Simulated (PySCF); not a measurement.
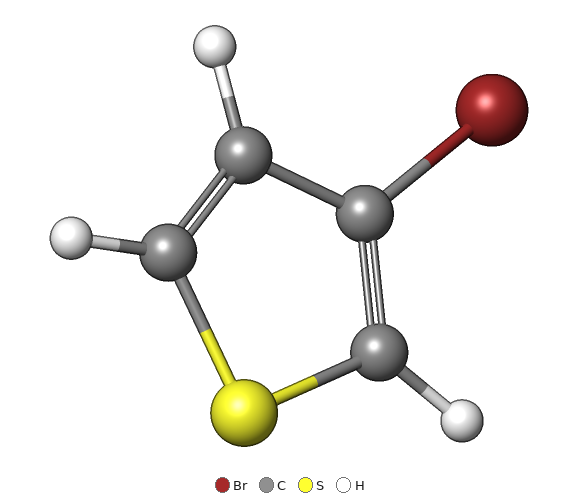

Simulated data, not a measurement (program: PySCF).

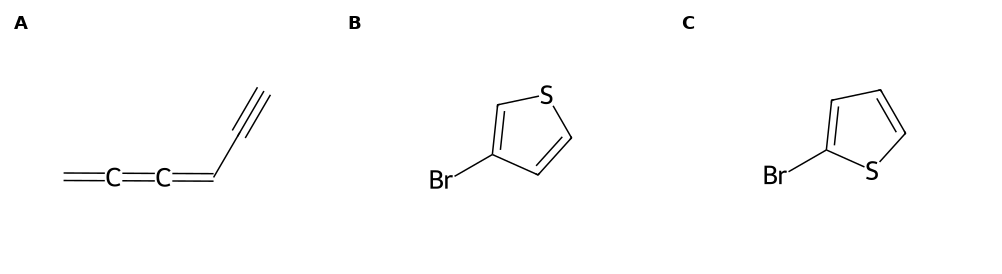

The first picture shows one of the molecules drawn in the second. Which?

B, `Brc1ccsc1`.

Time and hardware: 3 timed runs behind this (inputs of 9 to 10 atoms) needed 12 to 45 s of wall time each, on one thread of Arm Neoverse V2 (where recorded). Some hosts were shared with other jobs.
